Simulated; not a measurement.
## Single-point calculation, with input and output: Ru

The run: single-point calculation of Ru (4 atoms in the cell). Method and program: DFT PBE, scalar-relativistic, plane waves, PAW, no spin polarisation.

The structure was made by a generator, so it may or may not be a known phase. Figures and captions count atoms from 1; the log counts them from 0 in places.

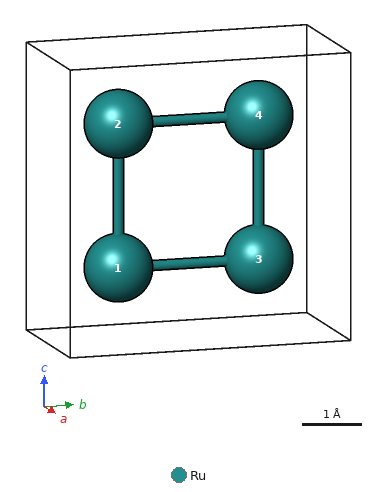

Fig. 1: The input geometry (ball-and-stick view of the cell of the calculation, seen slightly off an axis; atoms are numbered from 1 in the order of the input). An atom can appear more than once, as a periodic image.

**Input file**
```yaml
crystal:
  lattice:
    - [2.5110258574, 0.0, 0.0]
    - [0.0, 5.0220517149, 0.0]
    - [0.0, 0.0, 5.0220517149]
  atoms:
    - { symbol: Ru, position: [0.5, 0.25, 0.25] }
    - { symbol: Ru, position: [0.5, 0.25, 0.75] }
    - { symbol: Ru, position: [0.5, 0.75, 0.25] }
    - { symbol: Ru, position: [0.5, 0.75, 0.75] }
basis:
  ecutwfc: 420
kpoints:
  mp_grid: { grid: [8, 4, 4] }
hamiltonian:
  xc: pbe
scf:
  occupations: { method: gaussian, width: 0.2 }
  lower_state_search: "off"
output:
  forces: true
  stress: true
  eigenvalues: true
```

Launched with:
```bash
dft run input.yaml --threads 1 --pin off --max-ram 2560MiB --backend cpu --events-out ev --progress --plain --runs-dir out
```

**What the program printed**
```
Engine: dft, x86_64-unknown-linux-gnu
Pseudopotentials: kind: paw
Pseudopotential: Ru, paw, valence charge 16, recommended cutoff 420 eV (normal), Ru.paw
Functional definition: PBE
  parameter kappa = 0.804
  parameter beta = 0.06672455060314922
  exchange = pbe_x(kappa = kappa, mu = beta*pi^2/3)
  correlation = pbe_c(beta = beta)
Crystal: 4 atoms, lattice volume = 63.331 Å³
Basis set: ecut = 420 eV, 1261 PW (Γ), exchange–correlation on 36×72×72 points (8 copies of the dense FFT grid, shifted against one another)
Bands: 39, of which v1, the nominal top of the filled ones, is band 32 counted from 1 (31 counted from 0)
Symmetry: 64 space group operations
Space group: Pm-3m (ITA 221), of the structure as read, at distance tolerance 4.0e-5 Å
k-points: 30 of 128
Non-local potential: Ru, projectors of the file, l = 0: 3, l = 1: 2, l = 2: 2, l = 3: 1
PAW form: soft (Blöchl's): semilocal exchange-correlation on the pseudo side does not see the compensation charge
PAW one-centre angular grid: Ru, 590 points (default); XC on 64 Gauss nodes
Initial density: superposition of atomic densities (neutral atoms: chi_scale 0, normalization atom), corrected by the library's trained network
Initial wavefunctions: pseudopotential atomic-orbital guess
Functional: x = pbe(κ = 0.804, μ = 0.2195149727645171), c = pbe(β = 0.06672455060314922)
SCF iter   1: F=—  HF=-23510.421851 eV  |F-HF|=—  |Δ(HF+E_count)|=         —  Δρ=9.61e-3  dr2=1.18e-2  ethr=1.77e-3  ⟨swp⟩=5.1  Hψ=3842  notcnv=0
preconditioner: auto → Kerker (q_TF=auto, 2.733 Å⁻¹)  [metal: Δε(μ)=0.171 eV  Ē_g=4.586 eV  σ=0.200 eV  W_gap=0.44  n_scr=14 (ndim 8)  ℏωp=26.4 eV  f_vac=0.000  D(μ)=6.05/eV (n_scr^D=78)]
SCF iter   2: F=—  HF=-23510.424164 eV  |F-HF|=—  |Δ(HF+E_count)|=   2.31e-3  Δρ=5.29e-3  dr2=3.86e-3  ethr=1.84e-5  ⟨swp⟩=2.1  Hψ=1996  notcnv=0
SCF iter   3: F=—  HF=-23510.424804 eV  |F-HF|=—  |Δ(HF+E_count)|=   6.40e-4  Δρ=3.94e-4  dr2=4.47e-5  ethr=6.02e-6  ⟨swp⟩=2.0  Hψ=1515  notcnv=0
SCF iter   4: F=—  HF=-23510.425000 eV  |F-HF|=—  |Δ(HF+E_count)|=   1.96e-4  Δρ=9.23e-5  dr2=2.36e-6  ethr=6.98e-8  ⟨swp⟩=2.0  Hψ=1918  notcnv=0
iter 5 did not close the SCF: its close was put off for the readings that it lacked (scf_convergence_deferred on its scf_iter line)
SCF iter   5: F=-23510.425003 eV  HF=-23510.425003 eV  |F-HF|=4.21e-8  |Δ(HF+E_count)|=   3.34e-6  Δρ=1.45e-5  dr2=8.84e-8  ethr=3.69e-9  ⟨swp⟩=2.1  Hψ=1617  notcnv=0
SCF iter   6: F=-23510.425003 eV  HF=-23510.425003 eV  |F-HF|=1.71e-9  |Δ(HF+E_count)|=   5.05e-8  Δρ=5.22e-6  dr2=1.21e-8  ethr=1.38e-10  ⟨swp⟩=3.9  Hψ=4361  notcnv=0
SCF 1 converged in 6 iterations: F = -23510.425003 eV  dr2 = 1.21e-8
  greatest PAW one-centre occupation: 0.999 electrons in one spin orbital (limit 2), on the Ru atom at site 3 (counted from 0), in its partial waves of l = 0
```

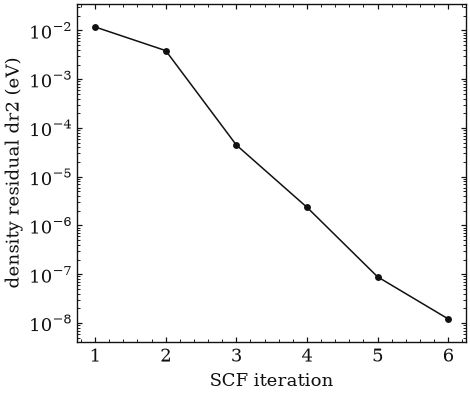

Fig. 2: Convergence of the self-consistent field: density residual dr2 against the SCF iteration. The residual falls at every step.

```
SCF converged after 6 iterations
Free energy (F): -23510.425003 eV
Harris-Foulkes:  -23510.425003 eV  (|F-HF|=1.71e-9)
Internal energy: -23510.303736 eV  (E = F + TS)
E sigma→0 (E₀):  -23510.364369 eV
Entropy (-TS):   -0.121267 eV (-30.317 meV/atom)
Fermi energy:    19.626586 eV
--- Per-component energies (eV) ---
  E_band       = -444.255015
  E_kinetic    = 2060.883892
  E_local      = -5991.766294  (includes V_loc(G=0)·N_el)
  E_nonlocal   = 1381.862046
  E_hartree    = 1975.030125
  E_xc         = -758.580806
  E_vxc        = -951.902154  (∫ρ·V_xc dr)
  E_paw        = -13847.148011  (= ΣΔE_a)
  E_vpaw       = -893.391374  (= ΣTr[D̂ρ^β])
  E_aug_tail   = -0.000683  (compensation charges beyond the density's cutoff)
  E_ewald      = -8330.584005
  E_smearing   = -0.121267  (= −TS)
  E_closure    = -0.000000  (closes the sum)
  Σ components = -23510.425003   (vs F -23510.425003, Δ=0.00e0)
--- Forces (eV/Å), atoms counted from 1 ---
  atom   1  Ru     0.00000000    -0.00000000     0.00000000
  atom   2  Ru     0.00000000    -0.00000000     0.00000000
  atom   3  Ru     0.00000000     0.00000000     0.00000000
  atom   4  Ru     0.00000000     0.00000000     0.00000000
  max |Σ_I F_I| component: 9.69e-27 eV/Å
--- Stress (GPa, compression-positive) ---
        0.013262       0.000000       0.000000
        0.000000       0.013297       0.000000
        0.000000       0.000000       0.013297
  P = ⅓ Tr σ = 0.0133 GPa (0.133 kbar)
--- Band table (eV; the first three rows and the last of 30) ---
  k-point 0: bands = ["-53.2929", "-53.1616", "-53.1616", "-53.0341", "-23.7661", "-23.7661", "-23.6275", "-23.6275", "-22.7170", "-22.7170", "-22.7170", "-22.6236", "-22.6236", "-22.6236", "-22.6236", "-22.5345", "12.5486", "13.6192", "14.3488", "14.3488", "15.0970", "15.0970", "15.2376", "15.2376", "16.0840", "18.6725", "18.6725", "18.6725", "18.6725", "19.1835", "19.1835", "19.4263", "19.4263", "21.2732", "21.2732", "21.2732", "21.5278", "21.5278", "23.1767"]
  k-point 1: bands = ["-53.2738", "-53.1810", "-53.1431", "-53.0529", "-23.7460", "-23.6480", "-23.6187", "-23.4862", "-22.8773", "-22.7767", "-22.7034", "-22.7034", "-22.6374", "-22.6374", "-22.6106", "-22.5476", "12.9922", "14.0325", "14.4506", "14.8272", "14.8457", "14.9788", "15.2706", "15.9335", "15.9820", "16.9544", "18.4334", "18.7439", "18.9907", "18.9907", "19.1050", "19.4793", "20.8101", "20.8101", "21.1147", "21.1253", "21.1547", "21.3097", "21.4897"]
  k-point 2: bands = ["-53.2276", "-53.2276", "-53.0982", "-53.0982", "-23.6972", "-23.6972", "-23.2545", "-23.2545", "-23.1373", "-23.1373", "-22.6705", "-22.6705", "-22.6705", "-22.6705", "-22.5792", "-22.5792", "13.9267", "13.9267", "14.7066", "14.7066", "15.2085", "15.2085", "15.5911", "15.5911", "16.4011", "16.4011", "18.1613", "18.1613", "18.9209", "18.9209", "19.8312", "19.8312", "19.8312", "19.8312", "20.2505", "20.2505", "21.3989", "21.3989", "23.0458"]
  k-point 29: bands = ["-53.0356", "-53.0356", "-53.0356", "-53.0356", "-23.6310", "-23.6310", "-23.6310", "-23.6310", "-23.0927", "-23.0927", "-23.0927", "-23.0927", "-23.0728", "-23.0728", "-23.0728", "-23.0728", "15.2934", "15.2934", "15.2934", "15.2934", "16.5734", "16.5734", "16.5734", "16.5734", "17.5699", "17.5699", "17.5699", "17.5699", "18.1124", "18.1124", "18.1124", "18.1124", "19.8696", "19.8696", "19.8696", "19.8696", "26.1924", "26.1924", "26.1924"]
```

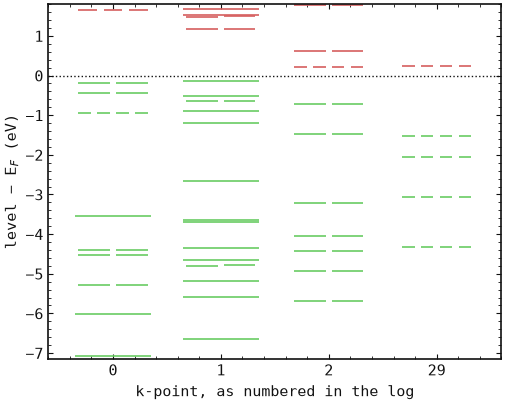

Fig. 3: Kohn–Sham levels near the Fermi level (dotted) at the few k-points that the log prints; levels within 0.02 eV of each other stand side by side. The system is metallic on the full mesh.

**Results in brief**

- outcome: converged
- space group (tolerance 0.01 Å): Pm-3m (221)
- electrons treated: 64
- free energy: −23510.4250 eV
- Fermi energy: 19.627 eV
- gap on the k-point mesh: none (metallic)
- pressure: 0.01 GPa
- largest force (length of the vector): under 0.001 eV/Å
- hardware: 1 thread of Intel Xeon @ 2.50GHz (Skylake/Cascade Lake), 189 GiB of memory available, shared host
- wall time: 7.3 s
- peak memory: 0.36 GiB
